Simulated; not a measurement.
**F on Hf(0001): change of the work function**

Wanted: Δφ(θ) for F/Hf(0001), starting from the fcc site.

Method: plane-wave DFT, PBE, built-in PAW.

**1. Starting point**

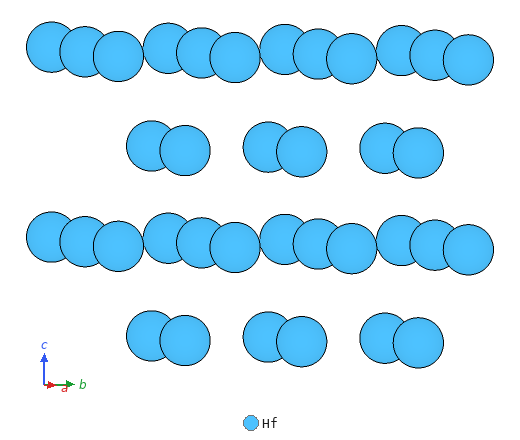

Start, viewed from the side, with the c axis up; hafnium blue. 2×3×1 cells are drawn. Some periodic images of atoms are drawn too.

The cell holds 4 atoms: 4 Hf. Its edges and angles: a = 3.200 Å, b = 3.200 Å, c = 25.594 Å, α = 90.0°, β = 90.0°, γ = 60.0°. Vacuum lies along c.

**2. The clean slab**

The bare slab comes first, as the zero from which every change is counted. The two lowest layers are held at bulk places and the upper ones relax. The dipole correction removes the false field that a one-sided slab makes across the periodic vacuum, so each face gets a flat vacuum level of its own.

input.yaml reads:

```yaml
crystal:
  lattice:
    - [3.2, 0.0, 0.0]
    - [1.6, 2.7712812921, 0.0]
    - [0.0, 0.0, 25.5936]
  atoms:
    - { symbol: Hf, position: [0.6666666667, 0.6666666667, 0.3516504126] }
    - { symbol: Hf, position: [0.0, 0.0, 0.4505501375] }
    - { symbol: Hf, position: [0.6666666667, 0.6666666667, 0.5494498625] }
    - { symbol: Hf, position: [0.0, 0.0, 0.6483495874] }
kpoints:
  mp_grid: { grid: [12, 12, 1] }
hamiltonian:
  xc: pbe
scf:
  occupations: { method: fermi_dirac, width: 0.1 }
  convergence: { dr2_threshold: 1.0e-08 }
efield:
  axis: 3
  dipole_correction: true
  ramp_position: 0.97
  ramp_width: 0.06
relax:
  f_tol: 0.02
  max_steps: 60
  constraints: [{ sites: [0, 1] }]
output:
  write_potential: true
  write_density: true
  volumetric_format: npy
```

Started as:

```sh
> dft run input.yaml --threads 4 --pin off --max-ram 16384MiB --backend cpu --events-out ev --progress --plain --runs-dir out
```

Numbers of over 12 decimals in the logs are rounded to 6 here.

What it wrote:

```text
Engine: dft, aarch64-unknown-linux-gnu
Pseudopotentials: kind: paw
Pseudopotential: Hf, paw, valence charge 26, recommended cutoff 420 eV (normal), Hf.paw
Functional definition: PBE
  parameter kappa = 0.804
  parameter beta = 0.066725
  exchange = pbe_x(kappa = kappa, mu = beta*pi^2/3)
  correlation = pbe_c(beta = beta)
Crystal: 4 atoms, lattice volume = 226.967 Å³
Basis set: ecut = 420 eV, 4501 PW (Γ), exchange–correlation on 48×48×360 points (8 copies of the dense FFT grid, shifted against one another)
Bands: 63, of which v1, the nominal top of the filled ones, is band 52 counted from 1 (51 counted from 0)
Symmetry: 6 space group operations
k-points: 19 of 144 (time reversal used)
Non-local potential: Hf, projectors of the file, l = 0: 3, l = 1: 2, l = 2: 2, l = 3: 3
PAW form: soft (Blöchl's): semilocal exchange-correlation on the pseudo side does not see the compensation charge
PAW one-centre angular grid: Hf, 590 points (default); XC on 64 Gauss nodes
Initial density: superposition of atomic densities (neutral atoms: chi_scale 0, normalization atom), corrected by the library's trained network
Initial wavefunctions: pseudopotential atomic-orbital guess
Functional: x = pbe(κ = 0.804, μ = 0.219515), c = pbe(β = 0.066725)
SCF iter   1: F=—  HF=-62883.574226 eV  |F-HF|=—  |Δ(HF+E_count)|=         —  Δρ=6.91e-3  dr2=2.48e0  ethr=1.77e-3  p=0.000 e·Å  D=2.71e-14 V/Å  ΔV_dip=-0.00 eV  dr2_dipole=5.24e-7  V_vac-E_F(+/−)=4.47/4.47 eV  ⟨swp⟩=5.7  Hψ=3956  notcnv=0
efield: sawtooth ramp at fractional position 0.9700 (set: `efield.ramp_position`, or a place that a band, a saddle search or an elastic batch's reference lends), width 0.0600; the density the first Hamiltonian is built on has a dipole p = 0.000 e·Å; the dipole correction subtracts the counter field D = 2.71e-14 V/Å, which shifts the + side's vacuum level by -0.00 eV against the − side's; the planar-averaged density in the ramp window peaks in size at 2.6e-5 e/Å³
preconditioner: auto → LDOS  [metal: Δε(μ)=0.011 eV  Ē_g=17.068 eV  σ=0.100 eV  W_gap=0.03  n_scr=60 (ndim 8)  ℏωp=24.1 eV  f_vac=0.553  D(μ)=6.26/eV (n_scr^D=18)  β→1.0]
SCF iter   2: F=—  HF=-62883.510512 eV  |F-HF|=—  |Δ(HF+E_count)|=   6.37e-2  Δρ=2.12e-3  dr2=5.30e-2  ethr=1.77e-3  p=-0.000 e·Å  D=-3.82e-6 V/Å  ΔV_dip=0.00 eV  dr2_dipole=6.74e-7  V_vac-E_F(+/−)=4.35/4.35 eV  ⟨swp⟩=2.1  Hψ=1531  notcnv=0  defer=7
SCF iter   3: F=—  HF=-62883.507732 eV  |F-HF|=—  |Δ(HF+E_count)|=   2.78e-3  Δρ=1.29e-3  dr2=1.82e-2  ethr=5.10e-5  p=0.000 e·Å  D=2.75e-6 V/Å  ΔV_dip=-0.00 eV  dr2_dipole=1.17e-7  V_vac-E_F(+/−)=4.38/4.38 eV  ⟨swp⟩=2.0  Hψ=2304  notcnv=0  defer=7
SCF iter   4: F=—  HF=-62883.506374 eV  |F-HF|=—  |Δ(HF+E_count)|=   1.36e-3  Δρ=3.13e-4  dr2=1.35e-3  ethr=1.75e-5  p=0.000 e·Å  D=1.63e-6 V/Å  ΔV_dip=-0.00 eV  dr2_dipole=2.59e-8  V_vac-E_F(+/−)=4.37/4.37 eV  ⟨swp⟩=1.8  Hψ=1505  notcnv=0  defer=7
SCF iter   5: F=—  HF=-62883.506585 eV  |F-HF|=—  |Δ(HF+E_count)|=   2.11e-4  Δρ=1.18e-4  dr2=3.29e-5  ethr=1.30e-6  p=0.000 e·Å  D=8.47e-7 V/Å  ΔV_dip=-0.00 eV  dr2_dipole=1.09e-8  V_vac-E_F(+/−)=4.36/4.36 eV  ⟨swp⟩=1.8  Hψ=1734  notcnv=0  defer=7
SCF iter   6: F=—  HF=-62883.506637 eV  |F-HF|=—  |Δ(HF+E_count)|=   5.19e-5  Δρ=4.63e-5  dr2=7.25e-6  ethr=3.16e-8  p=0.000 e·Å  D=5.79e-7 V/Å  ΔV_dip=-0.00 eV  dr2_dipole=1.52e-8  V_vac-E_F(+/−)=4.36/4.36 eV  ⟨swp⟩=2.2  Hψ=2138  notcnv=0  defer=7
SCF iter   7: F=—  HF=-62883.506507 eV  |F-HF|=—  |Δ(HF+E_count)|=   1.30e-4  Δρ=1.59e-5  dr2=7.02e-7  ethr=6.97e-9  p=0.000 e·Å  D=3.08e-7 V/Å  ΔV_dip=-0.00 eV  dr2_dipole=4.33e-9  V_vac-E_F(+/−)=4.36/4.36 eV  ⟨swp⟩=2.1  Hψ=2094  notcnv=0  defer=7
SCF iter   8: F=—  HF=-62883.506508 eV  |F-HF|=—  |Δ(HF+E_count)|=   1.20e-6  Δρ=6.71e-6  dr2=1.23e-7  ethr=6.75e-10  p=0.000 e·Å  D=2.18e-7 V/Å  ΔV_dip=-0.00 eV  dr2_dipole=8.53e-10  V_vac-E_F(+/−)=4.36/4.36 eV  ⟨swp⟩=2.1  Hψ=2101  notcnv=0  defer=7
SCF iter   9: F=—  HF=-62883.506508 eV  |F-HF|=—  |Δ(HF+E_count)|=   2.68e-7  Δρ=2.35e-6  dr2=1.92e-8  ethr=1.18e-10  p=0.000 e·Å  D=1.16e-7 V/Å  ΔV_dip=-0.00 eV  dr2_dipole=6.93e-14  V_vac-E_F(+/−)=4.36/4.36 eV  ⟨swp⟩=2.1  Hψ=2128  notcnv=0  defer=7
SCF iter  10: F=-62883.506508 eV  HF=-62883.506508 eV  |F-HF|=1.14e-8  |Δ(HF+E_count)|=   5.79e-8  Δρ=9.35e-7  dr2=3.60e-9  ethr=9.62e-12  p=0.000 e·Å  D=6.53e-8 V/Å  ΔV_dip=-0.00 eV  dr2_dipole=3.71e-14  V_vac-E_F(+/−)=4.36/4.36 eV  ⟨swp⟩=9.3  Hψ=8899  notcnv=0
SCF 1 converged in 10 iterations: F = -62883.506508 eV  dr2 = 3.60e-9
  greatest PAW one-centre occupation: 0.999 electrons in one spin orbital (limit 2), on the Hf atom at site 0 (counted from 0), in its partial waves of l = 0
relax step   1: F+E_penalty+E_count = -62883.50650814 eV  Δ(F+E_penalty+E_count) = +0.000e0 eV  max|allowed force component| = 8.192e-1 eV/Å  Δτ_max = 0.0000 Å  (10 SCF iters, accepted)
Initial density: handed on by an earlier stage of this run
Initial wavefunctions: those handed on with the density
SCF iter   1: F=—  HF=-62883.670937 eV  |F-HF|=—  |Δ(HF+E_count)|=         —  Δρ=9.48e-3  dr2=3.84e0  ethr=3.10e-3  p=0.000 e·Å  D=6.60e-8 V/Å  ΔV_dip=-0.00 eV  dr2_dipole=9.17e-1  V_vac-E_F(+/−)=4.38/4.38 eV  ⟨swp⟩=4.2  Hψ=2490  notcnv=0  defer=4
efield: sawtooth ramp at fractional position 0.9700 (set: `efield.ramp_position`, or a place that a band, a saddle search or an elastic batch's reference lends), width 0.0600; the density the first Hamiltonian is built on has a dipole p = 0.000 e·Å; the dipole correction subtracts the counter field D = 6.60e-8 V/Å, which shifts the + side's vacuum level by -0.00 eV against the − side's; the planar-averaged density in the ramp window peaks in size at 1.4e-7 e/Å³
preconditioner: auto → LDOS  [metal: Δε(μ)=0.008 eV  Ē_g=17.092 eV  σ=0.100 eV  W_gap=0.02  n_scr=60 (ndim 8)  ℏωp=24.1 eV  f_vac=0.557  D(μ)=5.33/eV (n_scr^D=16)  β→1.0]
SCF iter   2: F=—  HF=-62883.538296 eV  |F-HF|=—  |Δ(HF+E_count)|=   1.33e-1  Δρ=5.98e-3  dr2=4.50e-1  ethr=3.10e-3  p=0.009 e·Å  D=7.20e-3 V/Å  ΔV_dip=-0.18 eV  dr2_dipole=3.63e-2  V_vac-E_F(+/−)=4.18/4.36 eV  ⟨swp⟩=2.5  Hψ=1712  notcnv=0  defer=10
SCF iter   3: F=—  HF=-62883.508561 eV  |F-HF|=—  |Δ(HF+E_count)|=   2.97e-2  Δρ=2.78e-3  dr2=4.73e-2  ethr=4.33e-4  p=0.006 e·Å  D=4.46e-3 V/Å  ΔV_dip=-0.11 eV  dr2_dipole=3.42e-5  V_vac-E_F(+/−)=4.27/4.38 eV  ⟨swp⟩=3.0  Hψ=2355  notcnv=0  defer=10
[...]
SCF iter   7: F=—  HF=-62883.565817 eV  |F-HF|=—  |Δ(HF+E_count)|=   2.18e-6  Δρ=1.74e-5  dr2=7.22e-7  ethr=1.52e-8  p=0.002 e·Å  D=1.44e-3 V/Å  ΔV_dip=-0.04 eV  dr2_dipole=8.37e-8  V_vac-E_F(+/−)=4.34/4.38 eV  ⟨swp⟩=2.1  Hψ=2209  notcnv=0  defer=8
SCF iter   8: F=—  HF=-62883.565680 eV  |F-HF|=—  |Δ(HF+E_count)|=   1.37e-4  Δρ=6.75e-6  dr2=4.18e-7  ethr=6.94e-10  p=0.002 e·Å  D=1.36e-3 V/Å  ΔV_dip=-0.03 eV  dr2_dipole=1.31e-7  V_vac-E_F(+/−)=4.34/4.38 eV  ⟨swp⟩=2.2  Hψ=2159  notcnv=0  defer=8
SCF iter   9: F=—  HF=-62883.565680 eV  |F-HF|=—  |Δ(HF+E_count)|=   1.20e-7  Δρ=2.37e-6  dr2=6.97e-8  ethr=4.02e-10  p=0.002 e·Å  D=1.34e-3 V/Å  ΔV_dip=-0.03 eV  dr2_dipole=2.16e-8  V_vac-E_F(+/−)=4.34/4.38 eV  ⟨swp⟩=2.3  Hψ=1598  notcnv=0  defer=8
SCF iter  10: F=—  HF=-62883.565680 eV  |F-HF|=—  |Δ(HF+E_count)|=   2.58e-8  Δρ=9.36e-7  dr2=2.09e-8  ethr=6.70e-11  p=0.002 e·Å  D=1.33e-3 V/Å  ΔV_dip=-0.03 eV  dr2_dipole=7.64e-9  V_vac-E_F(+/−)=4.34/4.38 eV  ⟨swp⟩=2.1  Hψ=1661  notcnv=0  defer=8
SCF iter  11: F=-62883.565680 eV  HF=-62883.565680 eV  |F-HF|=6.62e-10  |Δ(HF+E_count)|=   3.39e-9  Δρ=3.51e-7  dr2=1.45e-9  ethr=9.62e-12  p=0.002 e·Å  D=1.32e-3 V/Å  ΔV_dip=-0.03 eV  dr2_dipole=2.40e-10  V_vac-E_F(+/−)=4.34/4.38 eV  ⟨swp⟩=9.8  Hψ=9095  notcnv=0
SCF 3 converged in 11 iterations: F = -62883.565680 eV  dr2 = 1.45e-9
relax step   3: F+E_penalty+E_count = -62883.56567999 eV  Δ(F+E_penalty+E_count) = -5.917e-2 eV  max|allowed force component| = 1.717e-1 eV/Å  Δτ_max = 0.0893 Å  (11 SCF iters, accepted)
[...]
relax step   4: F+E_penalty+E_count = -62883.56763627 eV  Δ(F+E_penalty+E_count) = -1.956e-3 eV  max|allowed force component| = 4.706e-2 eV/Å  Δτ_max = 0.0184 Å  (8 SCF iters, accepted)
SCF iter   1: F=—  HF=-62883.568121 eV  |F-HF|=—  |Δ(HF+E_count)|=         —  Δρ=3.45e-4  dr2=2.61e-3  ethr=5.67e-5  p=0.003 e·Å  D=2.04e-3 V/Å  ΔV_dip=-0.05 eV  dr2_dipole=3.65e-5  V_vac-E_F(+/−)=4.33/4.38 eV  ⟨swp⟩=2.0  Hψ=1658  notcnv=0  defer=9
efield: sawtooth ramp at fractional position 0.9700 (set: `efield.ramp_position`, or a place that a band, a saddle search or an elastic batch's reference lends), width 0.0600; the density the first Hamiltonian is built on has a dipole p = 0.003 e·Å; the dipole correction subtracts the counter field D = 2.04e-3 V/Å, which shifts the + side's vacuum level by -0.05 eV against the − side's; the planar-averaged density in the ramp window peaks in size at 1.6e-7 e/Å³
preconditioner: auto → LDOS  [metal: Δε(μ)=0.009 eV  Ē_g=17.042 eV  σ=0.100 eV  W_gap=0.02  n_scr=60 (ndim 8)  ℏωp=24.1 eV  f_vac=0.554  D(μ)=6.18/eV (n_scr^D=18)  β→1.0]
SCF iter   2: F=—  HF=-62883.567979 eV  |F-HF|=—  |Δ(HF+E_count)|=   1.42e-4  Δρ=1.79e-4  dr2=3.66e-4  ethr=2.51e-6  p=0.002 e·Å  D=1.74e-3 V/Å  ΔV_dip=-0.04 eV  dr2_dipole=1.22e-5  V_vac-E_F(+/−)=4.34/4.38 eV  ⟨swp⟩=2.0  Hψ=1515  notcnv=0  defer=9
SCF iter   3: F=—  HF=-62883.567967 eV  |F-HF|=—  |Δ(HF+E_count)|=   1.25e-5  Δρ=8.58e-5  dr2=3.95e-5  ethr=3.52e-7  p=0.002 e·Å  D=1.86e-3 V/Å  ΔV_dip=-0.05 eV  dr2_dipole=3.65e-8  V_vac-E_F(+/−)=4.33/4.38 eV  ⟨swp⟩=2.0  Hψ=2093  notcnv=0  defer=9
SCF iter   4: F=—  HF=-62883.567971 eV  |F-HF|=—  |Δ(HF+E_count)|=   4.31e-6  Δρ=2.41e-5  dr2=7.73e-6  ethr=3.79e-8  p=0.002 e·Å  D=1.84e-3 V/Å  ΔV_dip=-0.05 eV  dr2_dipole=2.66e-6  V_vac-E_F(+/−)=4.33/4.38 eV  ⟨swp⟩=2.0  Hψ=2095  notcnv=0  defer=9
SCF iter   5: F=—  HF=-62883.567835 eV  |F-HF|=—  |Δ(HF+E_count)|=   1.36e-4  Δρ=9.27e-6  dr2=2.80e-7  ethr=7.43e-9  p=0.002 e·Å  D=1.84e-3 V/Å  ΔV_dip=-0.05 eV  dr2_dipole=1.37e-9  V_vac-E_F(+/−)=4.33/4.38 eV  ⟨swp⟩=2.0  Hψ=1657  notcnv=0  defer=9
SCF iter   6: F=—  HF=-62883.567835 eV  |F-HF|=—  |Δ(HF+E_count)|=   7.87e-8  Δρ=3.23e-6  dr2=5.28e-8  ethr=2.69e-10  p=0.002 e·Å  D=1.85e-3 V/Å  ΔV_dip=-0.05 eV  dr2_dipole=4.35e-9  V_vac-E_F(+/−)=4.33/4.38 eV  ⟨swp⟩=2.0  Hψ=2116  notcnv=0  defer=9
SCF iter   7: F=—  HF=-62883.567835 eV  |F-HF|=—  |Δ(HF+E_count)|=   3.57e-8  Δρ=1.30e-6  dr2=1.03e-8  ethr=9.62e-12  p=0.002 e·Å  D=1.86e-3 V/Å  ΔV_dip=-0.05 eV  dr2_dipole=3.94e-10  V_vac-E_F(+/−)=4.33/4.38 eV  ⟨swp⟩=10.3  Hψ=9635  notcnv=0
SCF iter   8: F=-62883.567835 eV  HF=-62883.567835 eV  |F-HF|=5.09e-11  |Δ(HF+E_count)|=   6.89e-9  Δρ=5.25e-7  dr2=1.69e-9  ethr=9.62e-12  p=0.002 e·Å  D=1.86e-3 V/Å  ΔV_dip=-0.05 eV  dr2_dipole=5.32e-10  V_vac-E_F(+/−)=4.33/4.38 eV  ⟨swp⟩=9.7  Hψ=8498  notcnv=0
SCF 5 converged in 8 iterations: F = -62883.567835 eV  dr2 = 1.69e-9
relax step   5: F+E_penalty+E_count = -62883.56783470 eV  Δ(F+E_penalty+E_count) = -1.984e-4 eV  max|allowed force component| = 1.704e-3 eV/Å  Δτ_max = 0.0094 Å  (8 SCF iters, accepted)
NSCF: frozen V_eff on 19 k-points
the band table was solved once a step of the walk had ended and its energy, with any forces and stress, was formed, with the checks that follow a solve (5245 applications of the Hamiltonian). They found nothing against the state; the energy, forces and stress were not computed again (output.eigenvalues in the input reference)
WARN: The output density's exchange-correlation potential varies sharply where the density is thin. Do not read a vacuum level from v_tot or v_xc, or from such a field of the output density. On a cell that repeats whose density bears no net charge and no dipole along the vacuum's axis use v_es (v_loc + v_h of the components); under efield.dipole_correction with no amplitude use v_es + v_field, which holds any externa [...]
SCF converged after 8 iterations
Free energy (F): -62883.567835 eV
Harris-Foulkes:  -62883.567835 eV  (|F-HF|=5.09e-11)
Internal energy: -62883.372085 eV  (E = F + TS)
E sigma→0 (E₀):  -62883.469960 eV
Entropy (-TS):   -0.195750 eV (-48.937 meV/atom)
Fermi energy:    5.322127 eV
Dipole field:    D = 0.001891 V/Å  (p = 0.002372 e·Å, saw-weighted, corrected)
Work function:   Φ+ = 4.3323 eV   Φ− = 4.3807 eV
Levels:          The Fermi level and band energies are counted from a zero that moves with the ramp; work functions are not
--- Per-component energies (eV) ---
  E_band       = -1375.554868
  E_kinetic    = 1692.852933
  E_local      = -198039.683772  (includes V_loc(G=0)·N_el)
  E_nonlocal   = -4977.793772
  E_hartree    = 97660.541322
  E_xc         = -1197.750381
  E_vxc        = -1061.044369  (∫ρ·V_xc dr)
  E_paw        = -27710.418735  (= ΣΔE_a)
  E_vpaw       = 5689.037659  (= ΣTr[D̂ρ^β])
  E_aug_tail   = -0.000005  (compensation charges beyond the density's cutoff)
  E_efield     = 0.000002  (sawtooth field / dipole correction)
  E_vefield    = -0.003193  (∫n·V_field dr)
  E_ewald      = 69688.880323
  E_smearing   = -0.195750  (= −TS)
  E_closure    = -0.000000  (closes the sum)
  Σ components = -62883.567835   (vs F -62883.567835, Δ=0.00e0)
--- Forces (eV/Å), atoms counted from 1 ---
  atom   1  Hf    -0.00000000     0.00000000     0.66028476
  atom   2  Hf     0.00000000    -0.00000000    -0.65727949
  atom   3  Hf    -0.00000000     0.00000000    -0.00130238
  atom   4  Hf     0.00000000    -0.00000000    -0.00170409
  max |Σ_I F_I| component: 1.19e-6 eV/Å
--- Band table (eV; the first three rows and the last of 19) ---
  k-point 0: bands = [... 48 lower, 5.0697, 5.3423, 5.7534, 6.0479, 6.3967, 6.3967, 6.4979, 6.4979, ... 7 higher]
  k-point 1: bands = [... 48 lower, 4.9871, 5.2870, 5.5948, 5.9285, 6.2135, 6.2357, 6.5548, 6.5574, ... 7 higher]
  k-point 2: bands = [... 48 lower, 4.6880, 4.9972, 5.1933, 5.5914, 5.7265, 5.9912, 6.3752, 6.6642, ... 7 higher]
  k-point 18: bands = [... 48 lower, 4.0352, 4.2042, 4.2896, 5.2805, 5.3081, 5.4817, 5.5196, 5.7372, ... 7 higher]
--- Relaxed structure (5 steps of the walk, 4 accepted, 0 SCFs on fresh bases) ---
  F+E_penalty+E_count = -62883.56783470 eV   max|allowed force component| = 1.704e-3 eV/Å
  atoms:
    - { symbol: Hf, position: [0.666667, 0.666667, 0.3516504126] }
    - { symbol: Hf, position: [0.0, 0.0, 0.4505501375] }
    - { symbol: Hf, position: [0.666667, 0.666667, 0.553686] }
    - { symbol: Hf, position: [0, 0, 0.646654] }
```

Elapsed: 33 s, on 4 threads of Arm Neoverse V1, shared host; peak memory 0.72 GiB; 2.2 min of CPU time.

The steps of the relaxation:

```csv
step,energy less that of the first step (eV),largest force component (eV/Å)
1,0.0000,0.8192
2,0.0064,1.1135
3,-0.0592,0.1717
4,-0.0611,0.0471
5,-0.0613,0.0017
```

Relaxation step 2 was tried and not accepted.

The run keeps the 6 symmetry operations that it works with, so distortions that break them were not tested.

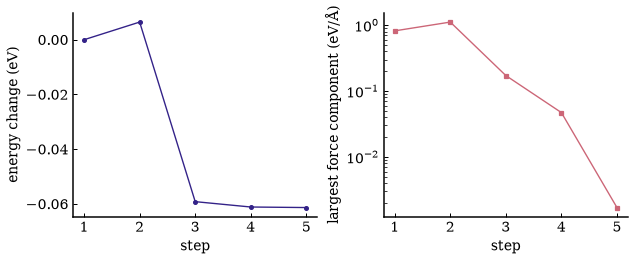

Energy and largest force along the relaxation.

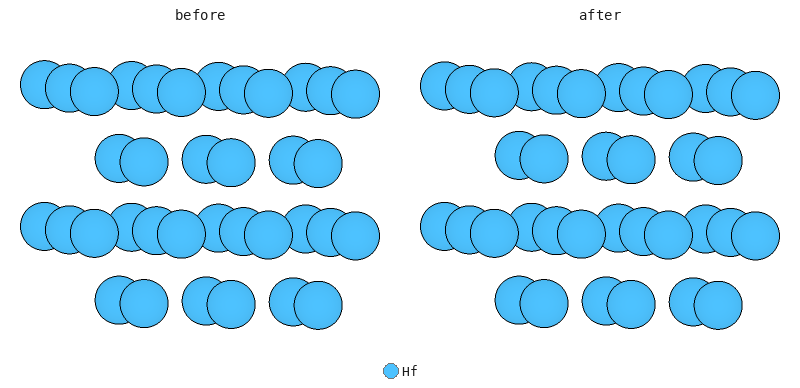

Before and after, at one scale.

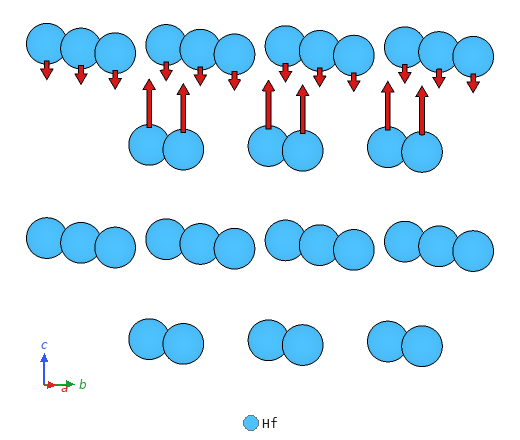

Displacements in the relaxation, exaggerated; the longest in the cell stands for 0.11 Å. 2×3×1 cells are drawn. Some periodic images of atoms are drawn too.

The atoms that moved most (Å):

```csv
atom,dx,dy,dz,length
Hf3,0.000,0.000,0.108,0.108
Hf4,0.000,0.000,-0.043,0.043
```

The relaxed structure:

```xyz
4
Lattice="3.2000 0.0000 0.0000 1.6000 2.7713 0.0000 0.0000 0.0000 25.5936" Properties=species:S:1:pos:R:3
Hf    3.2000    1.8475    9.0000
Hf    0.0000    0.0000   11.5312
Hf    3.2000    1.8475   14.1708
Hf    0.0000    0.0000   16.5502
```

This step gave:

- energy at zero smearing: -62883.4700 eV
- work function, upper face: 4.332 eV
- work function, lower face: 4.381 eV
- dipole along the normal: 0.002372 e·Å
- step between the vacuum levels: -0.04841 eV

Running mean over 2.5312 Å of the planar mean; the ramp of the sawtooth is left out. The electron's electrostatic potential energy less the Fermi level by z:

```csv
z (Å),electron's electrostatic potential energy less the Fermi level (eV)
3,4.38
4,4.38
5,4.35
6,4.13
7,2.31
8,-4.04
9,-7.41
10,-7.30
11,-7.26
12,-7.07
13,-6.68
14,-7.23
15,-8.07
16,-7.96
17,-6.75
18,-0.937
19,3.51
20,4.24
21,4.32
22,4.33
```

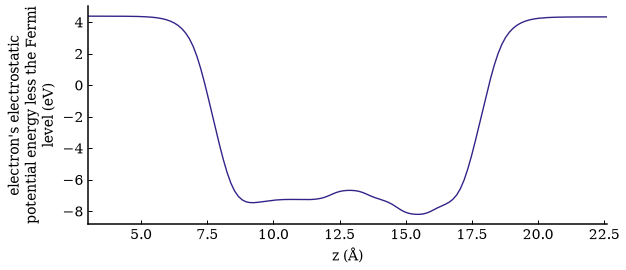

Electron's electrostatic potential energy less the Fermi level against z.

The relaxation took 5 steps and lowered the energy by 0.061 eV; the largest force on the free atoms ends at 0.0017 eV/Å.

The work function of the upper face is 4.33 eV.

(Part 1 of 4 ends here.)

[Logs are printed without paths, hosts, clocks, repeated set-up lines and the standing remarks that a program may print on its own settings, such as how far it seeks lower states.]

[Hosts, paths, dates, database ids (printed as entryN), source tags and the programs' standing remarks are cut or masked in the printed files.]

[Maps of the electrostatic potential energy from the program leave out the sawtooth potential of an applied field or a dipole correction, so their vacuum need not be flat; planar profiles and work functions include it.]
